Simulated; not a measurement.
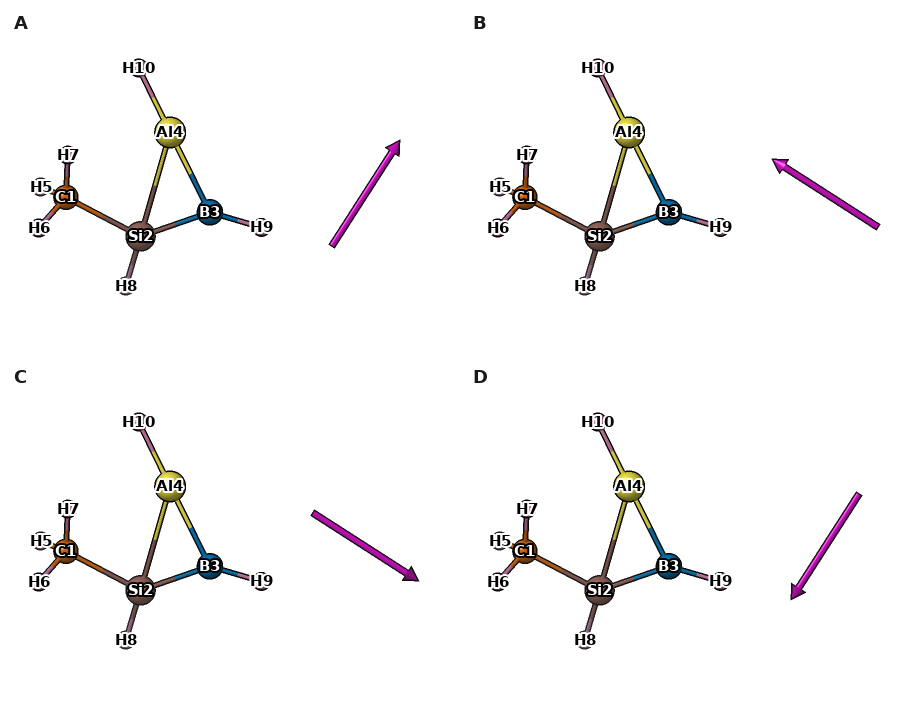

The same molecule four times, each with an arrow. The computed structure is the end point of a PBE0-D4/def2-TZVP optimisation. Method: RKS r2SCAN-D4/def2-TZVPP.

Which arrow points along the dipole moment, from the negative to the positive end?

B. The dipole moment is 2.54 D; it points from the side of H9 to the side of H5, H7 (the outermost atoms at the two ends).

Time and hardware: the r2SCAN-D4/def2-TZVPP single point behind this (10 atoms in its input) took 8.5 s of wall time on 2 threads of Arm Neoverse V1. The host was shared, and the program was a development build.
